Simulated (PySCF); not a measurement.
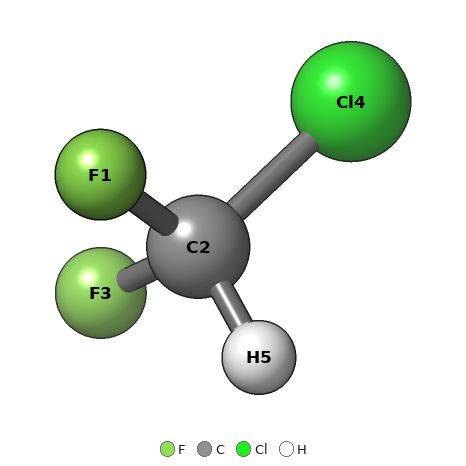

The computed structure is the end point of a GFN2-xTB optimisation. No frequency run is at hand to confirm it as a minimum. Method: B3LYP/pcJ-1 indirect spin-spin coupling, non-relativistic, gas phase (PySCF 2.14.0). Isotopes: 13C, 19F, 1H.

Give the spin–spin coupling constants of these pairs, with the number of bonds between them: F1/C2, C2/F3, C2/H5, F1/F3, F3/H5.

| pair | bonds apart | J (Hz) |
| --- | --- | --- |
| F1, C2 | 1 | −371.1 |
| C2, F3 | 1 | −371.1 |
| C2, H5 | 1 | 239.0 |
| F1, F3 | 2 | 114.7 |
| F3, H5 | 2 | 68.2 |

Density functionals are unreliable for couplings to fluorine, so those rows may be far off.

The B3LYP/pcJ-1 indirect spin-spin coupling run behind this (5 atoms in its input) took 4.7 s of wall time on one thread (processor not recorded).
